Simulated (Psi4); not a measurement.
**Excited-state calculation, with input and output: SiH3**

System: SiH3, multiplicity 2, SMILES [SiH3].
Method: TDDFT (revPBE)/aug-cc-pVDZ-DK, UKS, sfX2C (Psi4 1.11).

Some settings of this run were made unusual or wrong on purpose. The geometry comes from this level: GFN2-xTB.

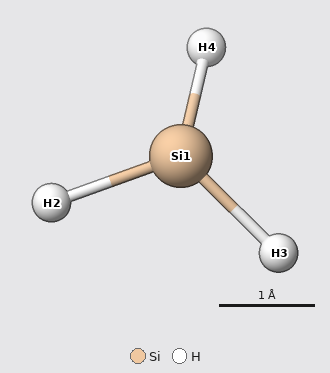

Fig. 1: The structure (ball-and-stick view, seen at a tilt; atoms are numbered from 1 in the order of the input). Bond lengths as drawn: H–Si 1.45 Å.

### The input (h3si.dat)
```
memory 1600 MB

molecule m {
  0 2
  Si
  H 1 1.44856
  H 1 1.448505 2 115.41497
  H 1 1.448248 3 115.32937 2 -138.56431
  symmetry c1
}

set {
  basis aug-cc-pVDZ-DK
  reference uks
  tdscf_states 3
  tdscf_tda false
  dft_radial_points 8
  dft_spherical_points 26
  maxiter 60
  relativistic x2c
}

result, w = energy("td-revpbe", return_wfn=True)
```

Hardware: 1 thread of Intel Xeon (Granite Rapids), 64 GiB of memory available, shared host.

Launch command:
```bash
psi4 -n 1 h3si.dat h3si.out
```

### Log
```
Psi4 1.11 release

Relativistic analytic gradients are not implemented yet, re-routing to finite differences.

   => Loading Basis Set <=

    Name: AUG-CC-PVDZ-DK
    Role: ORBITAL
    Keyword: BASIS

         ---------------------------------------------------------
                                   SCF
                              UKS Reference
                        1 Threads,   1525 MiB Core
         ---------------------------------------------------------

  ==> Geometry <==

    Molecular point group: c1
    Full point group: C1

    Geometry (in Angstrom), charge = 0, multiplicity = 2:

       Center              X                  Y                   Z               Mass
    ------------   -----------------  -----------------  -----------------  -----------------
         SI          -0.028162844415    -0.010647649310    -0.006710671131    27.976926534650
         H           -0.028162844415    -0.010647649310     1.441849328869     1.007825032230
         H           -0.028162844415     1.297675659934    -0.628367210961     1.007825032230
         H            0.838117968253    -0.991452396802    -0.627195860645     1.007825032230

  Running in c1 symmetry.

  Rotational constants: A =      5.12191  B =      5.11559  C =      2.79067 [cm^-1]
  Rotational constants: A = 153551.10069  B = 153361.39160  C =  83662.17825 [MHz]
  Nuclear repulsion =   15.992866709960412

  Charge       = 0
  Multiplicity = 2
  Electrons    = 17
  Nalpha       = 9
  Nbeta        = 8

  ==> Algorithm <==

  SCF Algorithm Type is DF.
  DIIS enabled.
  MOM disabled.
  Fractional occupation disabled.
  Guess Type is SAD.
  Energy threshold   = 1.00e-06
  Density threshold  = 1.00e-06
  Integral threshold = 1.00e-12

  ==> Primary Basis <==

  Basis Set: AUG-CC-PVDZ-DK
    Blend: AUG-CC-PVDZ-DK
    Number of shells: 26
    Number of basis functions: 54
    Number of Cartesian functions: 56
    Spherical Harmonics?: true
    Max angular momentum: 2

  ==> DFT Potential <==

   => LibXC <=

    Version 7.1.2

   => Composite Functional: REVPBE <=

    revPBE GGA Exchange-Correlation Functional

    Deriv               =              1
    GGA                 =           TRUE
    Meta                =          FALSE

    Exchange Hybrid     =          FALSE
    MP2 Hybrid          =          FALSE

   => Exchange Functionals <=

    1.0000   XC_GGA_X_PBE_R

   => Correlation Functionals <=

    1.0000     XC_GGA_C_PBE

   => LibXC Density Thresholds  <==

    XC_GGA_C_PBE:  1.00E-12
    XC_GGA_X_PBE_R:  1.00E-15

   => Molecular Quadrature <=

    Radial Scheme          =       TREUTLER
    Pruning Scheme         =           NONE
    Nuclear Scheme         =       TREUTLER

    Blocking Scheme        =         OCTREE
    BS radius alpha        =              1
    Pruning alpha          =              1
    Radial Points          =              8
    Spherical Points       =             26
    Total Points           =            830
    Total Blocks           =             14
    Max Points             =            119
    Max Functions          =             54
    Weights Tolerance      =       1.00E-15

   => Loading Basis Set <=

    Name: (AUG-CC-PVDZ-DK AUX)
    Role: JKFIT
    Keyword: DF_BASIS_SCF

   => Loading Basis Set <=

    Name: (AUG-CC-PVDZ-DK AUX)
    Role: DECON
    Keyword: BASIS_RELATIVISTIC

  ==> Integral Setup <==

  DFHelper Memory: AOs need 0.005 GiB; user supplied 1.116 GiB.
  SCF_SUBTYPE=INCORE selected. In-core MEM_DF algorithm will be used.
  Using in-core AOs.

  ==> MemDFJK: Density-Fitted J/K Matrices <==

    J tasked:                   Yes
    K tasked:                    No
    wK tasked:                   No
    Memory [MiB]:              1143
    Algorithm:                 Core
    Schwarz Cutoff:           1E-12
    Mask sparsity (%):       0.0000
    Fitting Condition:        1E-10

   => Auxiliary Basis Set <=

  Basis Set: (AUG-CC-PVDZ-DK AUX)
    Blend: DEF2-UNIVERSAL-JKFIT
    Number of shells: 56
    Number of basis functions: 182
    Number of Cartesian functions: 215
    Spherical Harmonics?: true
    Max angular momentum: 4

  Cached 100.0% of DFT collocation blocks in 0.001 [GiB].

 OEINTS: Using relativistic (X2C) overlap, kinetic, and potential integrals.
         ------------------------------------------------------------
         Spin-Free X2C Integrals at the One-Electron Level (SFX2C-1e)
         ------------------------------------------------------------

  ==> X2C Options <==

    Computational Basis: AUG-CC-PVDZ-DK
    X2C Basis: (AUG-CC-PVDZ-DK AUX)
    The X2C Hamiltonian will be computed in the X2C Basis

    Comparing only 54 out of 83 elements of H_Dirac

    The 1-norm of |H_X2C - H_Dirac| is: 40.648198095358

    WARNING: The X2C and Dirac Hamiltonians have substatially different eigenvalues!
             This is probably caused by the recontraction of the basis set.

  Minimum eigenvalue in the overlap matrix is 7.0091768092E-04.
  Reciprocal condition number of the overlap matrix is 1.0683373471E-04.
    Using symmetric orthogonalization.

  ==> Pre-Iterations <==

  SCF Guess: Superposition of Atomic Densities via on-the-fly atomic UHF (no occupation information).

   -------------------------
    Irrep   Nso     Nmo
   -------------------------
     A         54      54
   -------------------------
    Total      54      54
   -------------------------

  ==> Iterations <==

                           Total Energy        Delta E     RMS |[F,P]|

   @DF-UKS iter SAD:  -289.12123013738733   -2.89121e+02   0.00000e+00
   @DF-UKS iter   1:  -289.35965928341727   -2.38429e-01   4.18775e-03 DIIS/ADIIS
   @DF-UKS iter   2:  -289.38676951685869   -2.71102e-02   2.95667e-03 DIIS/ADIIS
   @DF-UKS iter   3:  -289.40924065964259   -2.24711e-02   4.11647e-04 DIIS/ADIIS
   @DF-UKS iter   4:  -289.40963134737450   -3.90688e-04   5.54654e-05 DIIS
   @DF-UKS iter   5:  -289.40963897148697   -7.62411e-06   2.19574e-05 DIIS
   @DF-UKS iter   6:  -289.40964052999999   -1.55851e-06   3.44725e-06 DIIS
   @DF-UKS iter   7:  -289.40964058590993   -5.59099e-08   5.95507e-07 DIIS
  Energy and wave function converged.

  ==> Post-Iterations <==

   Electrons on quadrature grid:
      Nalpha   =    8.9877935946 ; deviation = -1.221e-02
      Nbeta    =    7.9905679653 ; deviation = -9.432e-03
      Ntotal   =   16.9783615599 ; deviation = -2.164e-02

   @Spin Contamination Metric:   3.475886660E-03
   @S^2 Expected:                7.500000000E-01
   @S^2 Observed:                7.534758867E-01
   @S   Expected:                5.000000000E-01
   @S   Observed:                5.000000000E-01

    Orbital Energies [Eh]
    ---------------------

    Alpha Occupied:

       1A    -64.424995     2A     -4.979128     3A     -3.452499
       4A     -3.448209     5A     -3.448141     6A     -0.491934
       7A     -0.325263     8A     -0.319228     9A     -0.177335

    Alpha Virtual:

      10A     -0.024467    11A     -0.000235    12A      0.002756
      13A      0.010176    14A      0.022470    15A      0.023156
      16A      0.035874    17A      0.077235    18A      0.080736
      19A      0.086282    20A      0.087563    21A      0.089993
      22A      0.197918    23A      0.244166    24A      0.246217
      25A      0.257216    26A      0.264391    27A      0.271414
      28A      0.296949    29A      0.318151    30A      0.324396
      31A      0.328440    32A      0.384407    33A      0.385324
      34A      0.387569    35A      0.471699    36A      0.482427
      37A      0.485080    38A      0.596115    39A      0.598490
      40A      0.702631    41A      0.710077    42A      0.726559
      43A      0.856129    44A      1.016494    45A      1.039773
      46A      1.475800    47A      1.589140    48A      1.591613
      49A      1.601917    50A      1.747331    51A      1.766126
      52A      1.812635    53A      1.997283    54A      2.005019

    Beta Occupied:

       1A    -64.421394     2A     -4.978207     3A     -3.448297
       4A     -3.447243     5A     -3.447204     6A     -0.471772
       7A     -0.319278     8A     -0.313144

    Beta Virtual:

       9A     -0.109923    10A     -0.016423    11A      0.009429
      12A      0.011496    13A      0.027820    14A      0.028571
      15A      0.037622    16A      0.058476    17A      0.091885
      18A      0.095064    19A      0.099278    20A      0.104940
      21A      0.107076    22A      0.216719    23A      0.251570
      24A      0.252551    25A      0.272739    26A      0.278194
      27A      0.297312    28A      0.301721    29A      0.331756
      30A      0.336181    31A      0.359378    32A      0.397222
      33A      0.400821    34A      0.423315    35A      0.488977
      36A      0.504079    37A      0.507645    38A      0.615011
      39A      0.618985    40A      0.712562    41A      0.733540
      42A      0.751917    43A      0.873139    44A      1.025819
      45A      1.048898    46A      1.474439    47A      1.594511
      48A      1.597529    49A      1.608508    50A      1.749468
      51A      1.768384    52A      1.817408    53A      2.006466
      54A      2.014474

    Final Occupation by Irrep:
              A
    DOCC [     8 ]
    SOCC [     1 ]
    NA   [     9 ]
    NB   [     8 ]

  @DF-UKS Final Energy:  -289.40964058590993

   => Energetics <=

    Nuclear Repulsion Energy =             15.9928667099604116
    One-Electron Energy =                -434.7450660951994337
    Two-Electron Energy =                 148.9293353789445860
    DFT Exchange-Correlation Energy =     -19.5867765796155204
    Empirical Dispersion Energy =           0.0000000000000000
    VV10 Nonlocal Energy =                  0.0000000000000000
    Total Energy =                       -289.4096405859099264

  UHF NO Occupations:
  HONO-2 :    7  A 1.9996521
  HONO-1 :    8  A 1.9989491
  HONO-0 :    9  A 1.0000000
  LUNO+0 :   10  A 0.0010509
  LUNO+1 :   11  A 0.0003479
  LUNO+2 :   12  A 0.0003384
  LUNO+3 :   13  A 0.0000013

Computation Completed

Properties will be evaluated at   0.000000,   0.000000,   0.000000 [a0]

Properties computed using the SCF density matrix

 Multipole Moments:

 ------------------------------------------------------------------------------------
     Multipole            Electronic (a.u.)      Nuclear  (a.u.)        Total (a.u.)
 ------------------------------------------------------------------------------------

 L = 1.  Multiply by 2.5417464519 to convert [e a0] to [Debye]
 Dipole X            :         -0.6370400            0.7322924            0.0952524
 Dipole Y            :         -0.2162482            0.2768610            0.0606128
 Dipole Z            :         -0.1644282            0.1744914            0.0100632
 Magnitude           :                                                    0.1133499

 ------------------------------------------------------------------------------------

	total time  =          1 seconds =       0.02 minutes

******************************************************************************************
**********                               WARNING                                **********
**********       The names of excited state variables changed between 1.5       **********
**********     and 1.6. For a quick solution, remove the symmetry specifier     **********
**********   from the variable name. For full details, see 'Notes on Psivars'   **********
**********                        in the documentation.                         **********
******************************************************************************************

         ---------------------------------------------------------
                         TDSCF excitation energies
         ---------------------------------------------------------

  ==> Options <==

     Residual threshold  : 1.0000e-04
     Initial guess       : denominators
     Reference           : UHF
     Solver type         : RPA (Hamiltonian)

  ==> Requested Excitations <==

      3 singlet states with A symmetry

  ==> Seeking the lowest 3 singlet states with A symmetry

                        Generalized Hamiltonian Solver

  ==> Options <==

    Max number of iterations        = 60
    Eigenvector tolerance           = 1.0000e-04
    Max number of expansion vectors = 600

  => Iterations <=
                              Max[D[value]]     Max[|R|]   # vectors
  HamiltonianSolver iter   1:   1.79002e-01  5.46359e-02     12
  HamiltonianSolver iter   2:   2.08756e-03  2.43110e-02     15
  HamiltonianSolver iter   3:   2.48388e-04  9.30011e-03     21
  HamiltonianSolver iter   4:   1.68308e-05  3.35964e-03     27
  HamiltonianSolver iter   5:   2.18205e-06  1.15748e-03     33
  HamiltonianSolver iter   6:   2.24890e-07  3.26300e-04     39
  HamiltonianSolver iter   7:   1.78525e-08  9.59392e-05     43      Converged

******************************************************************************************
**********                               WARNING                                **********
**********  Length-gauge rotatory strengths are **NOT** gauge-origin invariant  **********
******************************************************************************************

                                    Excitation Energy         Total Energy        Oscillator Strength             Rotatory Strength
     #   Sym: GS->ES (Trans)        au              eV              au          au (length)    au (velocity)    au (length)    au (velocity)
    ---- -------------------- --------------- --------------- --------------- --------------- --------------- --------------- ---------------
     1        A->A (1 A)       0.15081         4.10370        -289.25883       0.0381          0.0376         -0.0000         -0.0000
     2        A->A (1 A)       0.17318         4.71259        -289.23646       0.0188          0.0209         -0.0008         -0.0008
     3        A->A (1 A)       0.17666         4.80710        -289.23298       0.0176          0.0188          0.0000         -0.0001

Contributing excitations and de-excitations
Only contributions with abs(coeff) > 1.00e-01 will be printed:

Excited State    1 (1 A):   0.15081 au   302.13 nm f = 0.0381
Alpha orbitals:
  Sums of squares: Xssq =  9.986533e-01; Yssq =  1.924837e-04; Xssq - Yssq =  9.984608e-01
      9a (a) ->  10a (a)   -0.998536 (99.707%)
Beta orbitals:
  Sums of squares: Xssq =  2.063983e-03; Yssq =  5.247876e-04; Xssq - Yssq =  1.539195e-03

Excited State    2 (1 A):   0.17318 au   263.09 nm f = 0.0188
Alpha orbitals:
  Sums of squares: Xssq =  9.925939e-01; Yssq =  5.465064e-04; Xssq - Yssq =  9.920474e-01
      9a (a) ->  11a (a)   -0.992428 (98.491%)
Beta orbitals:
  Sums of squares: Xssq =  8.427688e-03; Yssq =  4.751246e-04; Xssq - Yssq =  7.952564e-03

Excited State    3 (1 A):   0.17666 au   257.92 nm f = 0.0176
Alpha orbitals:
  Sums of squares: Xssq =  9.896897e-01; Yssq =  4.976386e-04; Xssq - Yssq =  9.891920e-01
      9a (a) ->  12a (a)    0.991311 (98.270%)
Beta orbitals:
  Sums of squares: Xssq =  1.125108e-02; Yssq =  4.431232e-04; Xssq - Yssq =  1.080795e-02

******************************************************************************************
**********                               WARNING                                **********
**********       The names of excited state variables changed between 1.5       **********
**********     and 1.6. For a quick solution, remove the symmetry specifier     **********
**********   from the variable name. For full details, see 'Notes on Psivars'   **********
**********                        in the documentation.                         **********
******************************************************************************************

    Psi4 run time: 0:00:00.89
```

### What the run reported

- outcome: converged
- total energy: −289.409641 hartree
- basis functions: 54
- ⟨S²⟩: 0.753
- dipole moment: 0.29 D
- lowest excitation: 4.10 eV
- wall time: 1.6 s
- peak memory: 0.25 GiB

Some settings of this run were drawn to be unusual or wrong (dft_radial_points set to 8; dft_spherical_points set to 26; maxiter set to 60). It converged; results that depend on the unusual settings are not reference values.
